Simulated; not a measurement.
**AlBr2HO (SMILES [OH][Al]([Br])[Br]): density, localisation and related maps**

```xyz
5

O    -0.1267    1.3466   -0.0943
Al   -0.1175   -0.3319   -0.0934
Br    1.3962   -1.4840    1.0880
Br   -1.6551   -1.3996   -1.3014
H     0.5031    1.8690    0.4011
```

Geometry: PBE0-D4/def2-TZVP.

Level of theory: RKS PBE0-D4/def2-TZVPP.

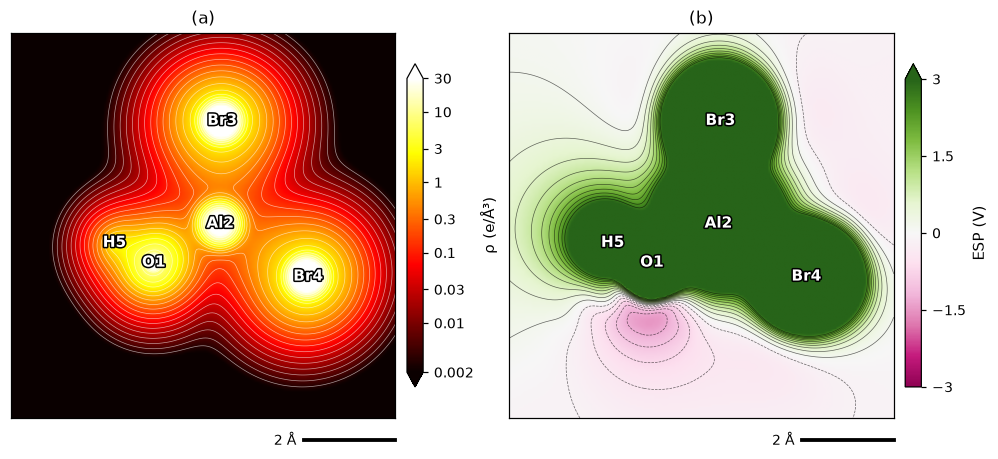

Figure 1. (a) electron density; (b) electrostatic potential on the molecular plane.

Question: What does the map show?

Answer:
- Atoms in the plane: O, Al, Br and H.
- Al–O (1.68 Å): the density is about 0.96 e/Å³ at the midpoint.
- Al–Br (2.23 Å): ρ is about 0.69 e/Å³ halfway.
- O–H (0.96 Å): the density is about 3.8 e/Å³ at the midpoint.
- In this plane, outside the dense part of the molecule, the potential is most negative (−1.5 V) near O1.

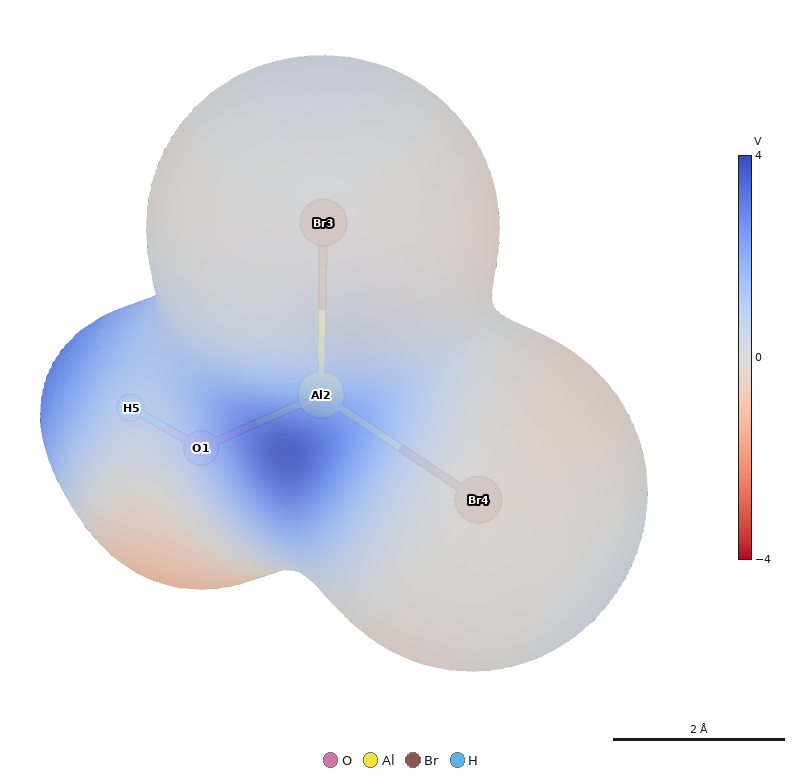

Figure 2. The molecular electrostatic potential painted on the density surface at 0.002 e/bohr³, seen at a tilt; the colour scale runs from red (negative) to blue (positive).

Question: Which sites attract a positive test charge, and which a negative one?

Answer: A positive charge is drawn to the negative regions and a negative charge to the positive ones. The most negative region (about −1.2 V) lies over O1, the most positive (about +3.6 V) over Al2. Br3 shows a σ-hole: about +0.3 V at the tip opposite its bond, against about −0.1 V on its flanks. Br4 shows a σ-hole: about +0.3 V at the tip opposite its bond, against about −0.2 V on its flanks. O1 is a likely acceptor of a hydrogen bond.

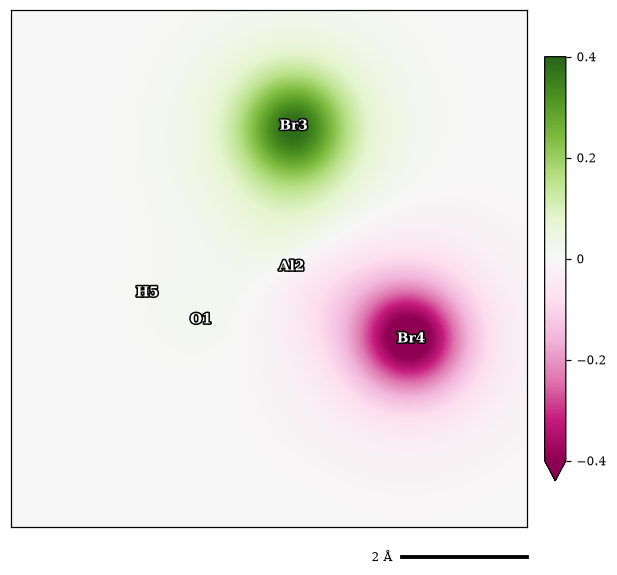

Figure 3. The HOMO−1 on a plane 0.8 Å above the molecular plane (values in Å⁻³ᐟ²; the overall sign is arbitrary).

Question: Describe this orbital and give its energy.

Answer: It lies mainly on Br4 (about 55 %) and Br3 (about 40 %); it changes sign across the molecular plane (π type). Its energy is −8.90 eV.

Time and hardware: the PBE0-D4/def2-TZVPP single point behind this (5 atoms in its input) took 2.7 s (wall time) on 4 threads of Arm Neoverse V2. Command: `dft run in.yaml --threads 4 --pin off --events-out ev --progress --plain --max-ram 10444MiB`. The host was shared, so the time is rough. The program was a development build.
